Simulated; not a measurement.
# Run report: Ge$_{4}$MoW, geometry relaxation (part 1 of 2)

Ge$_{4}$MoW (Cmmm, 6 atoms in the cell), computed with DFT, PBE, plane waves, PAW, no spin polarisation.

The structure was made by a generator, so it may or may not be a known phase. Figures and captions count atoms from 1; the log counts them from 0 in places.

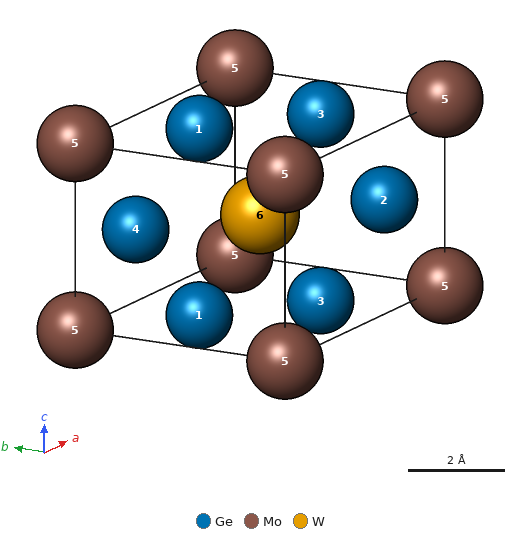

The structure as given in the input (spheres-only view of the cell of the calculation, seen at an oblique angle; atoms are numbered from 1 in the order of the input). An atom can appear more than once, as a periodic image.

**Key numbers**

```csv
quantity,value
outcome,converged
space group (tolerance 0.01 Å),Cmmm (65)
electrons treated,84
free energy,−32520.1127 eV
Fermi energy,19.811 eV
gap on the k-point mesh,none (metallic)
pressure,28.97 GPa
final volume,81.35 Å³
largest force (length of the vector) at the end,0.002 eV/Å
final cell,"a = 4.578 Å, b = 4.578 Å, c = 4.519 Å, α = 90.00°, β = 90.00°, γ = 120.78°"
hardware,"4 threads of Arm Neoverse V2, 24 GiB of memory available, shared host"
wall time,6.8 s (CPU time 26 s)
peak memory,0.55 GiB
```

**Remarks**

Settings chosen away from the usual ones: kpoints.mp_grid.grid set to [5, 5, 4] (from [10, 10, 8]); basis.xc_grid set to 4; scf.occupations.method set to cold (from gaussian); scf.occupations.width set to 0.05 (from 0.1). These settings are looser than, or depart from, a standard set-up, so the numbers are not reference values for this system. Spin–orbit coupling is left out, which matters for W.

**Input file**
```yaml
crystal:
  lattice:
    - [2.2626555652, -3.9735847724, 0.0]
    - [2.2626555652, 3.9735847724, 0.0]
    - [0.0, 0.0, 4.5242335213]
  atoms:
    - { symbol: Ge, position: [0.3359249055, 0.6640750945, 0.0] }
    - { symbol: Ge, position: [0.8364903446, 0.1635096554, 0.5] }
    - { symbol: Ge, position: [0.6640750945, 0.3359249055, 0.0] }
    - { symbol: Ge, position: [0.1635096554, 0.8364903446, 0.5] }
    - { symbol: Mo, position: [0.0, 0.0, 0.0] }
    - { symbol: W, position: [0.5, 0.5, 0.5] }
basis:
  ecutwfc: 420
  xc_grid: 4
kpoints:
  mp_grid: { grid: [5, 5, 4] }
hamiltonian:
  xc: pbe
scf:
  occupations: { method: cold, width: 0.05 }
output:
  forces: true
  eigenvalues: true
  stress: true
relax:
  adjacent_minimum: "off"
  f_tol: 0.01
  max_steps: 30
  cell: { stress_tol: 0.1, fix: [volume] }
```

Command:
```bash
dft run input.yaml --threads 4 --pin off --max-ram 8192MiB --backend cpu --events-out ev --progress --plain --runs-dir out
```

**Log**
```
The last accepted step is kept in [file] (removed where the run ends without a failure and the disk answers)
Engine: dft, aarch64-unknown-linux-gnu
Pseudopotentials: kind: paw
Pseudopotential: Ge, paw, valence charge 14, recommended cutoff 420 eV (normal), Ge.paw
Pseudopotential: Mo, paw, valence charge 14, recommended cutoff 420 eV (normal), Mo.paw
Pseudopotential: W, paw, valence charge 14, recommended cutoff 420 eV (normal), W.paw
Functional definition: PBE
  parameter kappa = 0.804
  parameter beta = 0.06672455060314922
  exchange = pbe_x(kappa = kappa, mu = beta*pi^2/3)
  correlation = pbe_c(beta = beta)
Crystal: 6 atoms, lattice volume = 81.353 Å³
Basis set: ecut = 420 eV, 1585 PW (Γ), exchange–correlation on 128×128×128 points (64 copies of the dense FFT grid, shifted against one another)
Bands: 51, of which v1, the nominal top of the filled ones, is band 42 counted from 1 (41 counted from 0)
Symmetry: 8 space group operations
Space group: Cmmm (ITA 65), of the structure as read, at distance tolerance 4.3e-5 Å
k-points: 27 of 100
Non-local potential: Ge, projectors of the file, l = 0: 2, l = 1: 2, l = 2: 3, l = 3: 1
Non-local potential: Mo, projectors of the file, l = 0: 3, l = 1: 2, l = 2: 2, l = 3: 1
Non-local potential: W, projectors of the file, l = 0: 3, l = 1: 2, l = 2: 2, l = 3: 1
PAW form: soft (Blöchl's): semilocal exchange-correlation on the pseudo side does not see the compensation charge
PAW one-centre angular grid: Ge, 590 points (default); XC on 64 Gauss nodes
PAW one-centre angular grid: Mo, 590 points (default); XC on 64 Gauss nodes
PAW one-centre angular grid: W, 590 points (default); XC on 64 Gauss nodes
Initial density: superposition of atomic densities (neutral atoms: chi_scale 0, normalization atom), corrected by the library's trained network
Initial wavefunctions: pseudopotential atomic-orbital guess
Functional: x = pbe(κ = 0.804, μ = 0.2195149727645171), c = pbe(β = 0.06672455060314922)
SCF iter   1: F=—  HF=-32520.112430 eV  |F-HF|=—  |Δ(HF+E_count)|=         —  Δρ=4.26e-3  dr2=9.32e-3  ethr=1.77e-3  ⟨swp⟩=6.1  Hψ=5543  notcnv=0  defer=4
preconditioner: auto → Resta (q_TF=auto, 2.743 Å⁻¹)  ε∞=3.7  [insulator: Δε(μ)=0.071 eV  Ē_g=21.605 eV  σ=0.050 eV  W_gap=0.86  n_scr=20 (ndim 8)  ℏωp=35.4 eV  f_vac=0.000  D(μ)=1.55/eV (n_scr^D=8)  ε∞_Penn≈3.7]
SCF iter   2: F=—  HF=-32520.111830 eV  |F-HF|=—  |Δ(HF+E_count)|=   6.00e-4  S|Δr|=    0.00e0  Δρ=2.26e-3  dr2=2.28e-3  ethr=1.11e-5  ⟨swp⟩=1.0  Hψ=1598  notcnv=0  defer=18
SCF iter   3: F=—  HF=-32520.111840 eV  |F-HF|=—  |Δ(HF+E_count)|=   9.77e-6  S|Δr|=    0.00e0  Δρ=3.78e-4  dr2=9.14e-5  ethr=2.71e-6  ⟨swp⟩=3.0  Hψ=2457  notcnv=0  defer=18
SCF iter   4: F=—  HF=-32520.111783 eV  |F-HF|=—  |Δ(HF+E_count)|=   5.68e-5  S|Δr|=    0.00e0  Δρ=1.15e-4  dr2=6.10e-6  ethr=1.09e-7  ⟨swp⟩=2.0  Hψ=2221  notcnv=0  defer=18
SCF iter   5: F=—  HF=-32520.111783 eV  |F-HF|=—  |Δ(HF+E_count)|=   3.50e-8  S|Δr|=    0.00e0  Δρ=2.12e-5  dr2=1.81e-7  ethr=7.26e-9  ⟨swp⟩=2.2  Hψ=2253  notcnv=0  defer=18
SCF iter   6: F=-32520.111783 eV  HF=-32520.111783 eV  |F-HF|=3.71e-10  |Δ(HF+E_count)|=   4.16e-8  S|Δr|=    0.00e0  Δρ=3.71e-6  dr2=6.20e-9  ethr=1.19e-10  ⟨swp⟩=8.1  Hψ=5010  notcnv=0
SCF 1 converged in 6 iterations: F = -32520.111783 eV  dr2 = 6.20e-9
  greatest PAW one-centre occupation: 0.999 electrons in one spin orbital (limit 2), on the W atom at site 5 (counted from 0), in its partial waves of l = 0
relax step   1: F+E_penalty+E_count = -32520.11178318 eV  Δ(F+E_penalty+E_count) = +0.000e0 eV  max|allowed force component| = 8.419e-2 eV/Å  Δτ_max = 0.0000 Å  P = +29.063 GPa  Ω = 81.353 Å³  fix = [volume]  reactions: volume +29.063 GPa  (6 SCF iters, dr2 threshold 1.00e-7 eV, accepted)
Basis set: ecut = 420 eV, 1593 PW (Γ), exchange–correlation on 128×128×128 points (64 copies of the dense FFT grid, shifted against one another)
Initial density: handed on by an earlier stage of this run
Initial wavefunctions: those handed on with the density
iter 1 solved again at ethr=9.64e-8 eV; its pass at ethr=3.10e-3 eV (dr2=8.10e-5 eV) is discarded
SCF iter   1: F=—  HF=-32520.112485 eV  |F-HF|=—  |Δ(HF+E_count)|=         —  Δρ=6.10e-4  dr2=1.46e-4  ethr=9.64e-8  ⟨swp⟩=3.0  Hψ=6230  notcnv=0
preconditioner: auto → Resta (q_TF=auto, 2.743 Å⁻¹)  ε∞=3.7  [insulator: Δε(μ)=0.083 eV  Ē_g=21.622 eV  σ=0.050 eV  W_gap=0.94  n_scr=20 (ndim 8)  ℏωp=35.4 eV  f_vac=0.000  D(μ)=1.20/eV (n_scr^D=8)  ε∞_Penn≈3.7]
SCF iter   2: F=—  HF=-32520.112448 eV  |F-HF|=—  |Δ(HF+E_count)|=   3.64e-5  S|Δr|=    0.00e0  Δρ=3.10e-4  dr2=3.79e-5  ethr=9.64e-8  ⟨swp⟩=2.3  Hψ=1979  notcnv=0
SCF iter   3: F=-32520.112438 eV  HF=-32520.112438 eV  |F-HF|=1.10e-7  |Δ(HF+E_count)|=   1.07e-5  S|Δr|=    0.00e0  Δρ=2.32e-5  dr2=2.81e-7  ethr=7.14e-10  ⟨swp⟩=4.3  Hψ=6874  notcnv=0
SCF 2 converged in 3 iterations: F = -32520.112438 eV  dr2 = 2.81e-7
relax step   2: F+E_penalty+E_count = -32520.11243752 eV  Δ(F+E_penalty+E_count) = -6.543e-4 eV  max|allowed force component| = 1.858e-2 eV/Å  Δτ_max = 0.0035 Å  P = +28.931 GPa  Ω = 81.353 Å³  energy of the carried Pulay correction = +1.047e-17 eV  fix = [volume]  reactions: volume +28.931 GPa  (3 SCF iters, dr2 threshold 6.00e-7 eV, accepted)
iter 1 solved again at ethr=1.29e-8 eV; its pass at ethr=3.10e-3 eV (dr2=1.09e-5 eV) is discarded
SCF iter   1: F=—  HF=-32520.112706 eV  |F-HF|=—  |Δ(HF+E_count)|=         —  Δρ=1.94e-4  dr2=2.50e-5  ethr=1.29e-8  ⟨swp⟩=3.0  Hψ=6127  notcnv=0
eigensolver tolerance schedule calibrated: the retry pair's looser diagonalisation under-reported the residual by θ = 0.57 (0.11/decade); ethr = c·dr2/N_el runs at the constant in force after the calibration composes with the one it found (an armed cap, an earlier calibration), c = 9.1e-2
preconditioner: auto → Resta (q_TF=auto, 2.743 Å⁻¹)  ε∞=3.7  [insulator: Δε(μ)=0.080 eV  Ē_g=21.623 eV  σ=0.050 eV  W_gap=0.92  n_scr=20 (ndim 8)  ℏωp=35.4 eV  f_vac=0.000  D(μ)=1.27/eV (n_scr^D=8)  ε∞_Penn≈3.7]
SCF iter   2: F=—  HF=-32520.112699 eV  |F-HF|=—  |Δ(HF+E_count)|=   7.41e-6  S|Δr|=    0.00e0  Δρ=9.57e-5  dr2=6.16e-6  ethr=1.29e-8  ⟨swp⟩=2.0  Hψ=2359  notcnv=0
SCF iter   3: F=-32520.112697 eV  HF=-32520.112697 eV  |F-HF|=1.91e-8  |Δ(HF+E_count)|=   2.31e-6  S|Δr|=    0.00e0  Δρ=7.80e-6  dr2=2.94e-8  ethr=6.47e-10  ⟨swp⟩=3.3  Hψ=5399  notcnv=0
SCF 3 converged in 3 iterations: F = -32520.112697 eV  dr2 = 2.94e-8
relax step   3: F+E_penalty+E_count = -32520.11269655 eV  Δ(F+E_penalty+E_count) = -2.590e-4 eV  max|allowed force component| = 2.317e-3 eV/Å  Δτ_max = 0.0006 Å  P = +28.966 GPa  Ω = 81.353 Å³  energy of the carried Pulay correction = +1.047e-17 eV  fix = [volume]  reactions: volume +28.966 GPa  (3 SCF iters, dr2 threshold 6.00e-7 eV, accepted)
Initial wavefunctions: pseudopotential atomic-orbital guess (no wavefunctions were taken with the density)
iter 1 solved again at ethr=9.56e-9 eV; its pass at ethr=3.10e-3 eV (dr2=8.03e-6 eV) is discarded
SCF iter   1: F=—  HF=-32520.112608 eV  |F-HF|=—  |Δ(HF+E_count)|=         —  Δρ=2.51e-4  dr2=1.08e-6  ethr=9.56e-9  ⟨swp⟩=3.6  Hψ=9357  notcnv=0
preconditioner: auto → Resta (q_TF=auto, 2.743 Å⁻¹)  ε∞=3.7  [insulator: Δε(μ)=0.079 eV  Ē_g=21.623 eV  σ=0.050 eV  W_gap=0.92  n_scr=20 (ndim 8)  ℏωp=35.4 eV  f_vac=0.000  D(μ)=1.29/eV (n_scr^D=8)  ε∞_Penn≈3.7]
SCF iter   2: F=—  HF=-32520.112674 eV  |F-HF|=—  |Δ(HF+E_count)|=   6.67e-5  S|Δr|=    0.00e0  Δρ=1.27e-4  dr2=2.78e-7  ethr=1.28e-9  ⟨swp⟩=1.0  Hψ=1385  notcnv=0
SCF iter   3: F=—  HF=-32520.112699 eV  |F-HF|=—  |Δ(HF+E_count)|=   2.50e-5  S|Δr|=    0.00e0  Δρ=2.33e-6  dr2=1.85e-9  ethr=3.31e-10  ⟨swp⟩=1.0  Hψ=1372  notcnv=0
SCF iter   4: F=-32520.112699 eV  HF=-32520.112699 eV  |F-HF|=7.28e-11  |Δ(HF+E_count)|=   1.49e-7  S|Δr|=    0.00e0  Δρ=5.19e-7  dr2=1.31e-10  ethr=1.00e-12  ⟨swp⟩=5.9  Hψ=5337  notcnv=0
SCF 4 converged in 4 iterations: F = -32520.112699 eV  dr2 = 1.31e-10
relax step   4: F+E_penalty+E_count = -32520.11269908 eV  Δ(F+E_penalty+E_count) = -2.534e-6 eV  max|allowed force component| = 2.332e-3 eV/Å  Δτ_max = 0.0000 Å  P = +28.966 GPa  Ω = 81.353 Å³  fix = [volume]  reactions: volume +28.966 GPa  stress off target by 1.44e-2 GPa on what of the cell is left free  SCF on the basis re-selected at this cell (its energy is not comparable with the rows above)  (4 SCF iters)
```

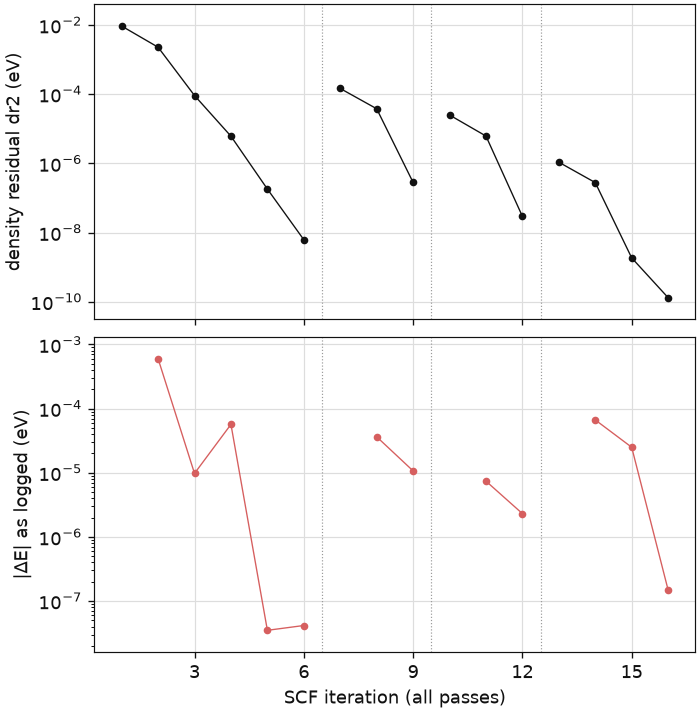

Convergence of the self-consistent field: density residual dr2 and size of the energy change against the SCF iteration. The dotted lines part the SCF passes of the relaxation: geometry steps, rejected trials and re-solves on a re-selected basis. The passes take 6, 3, 3 and 4 iterations.
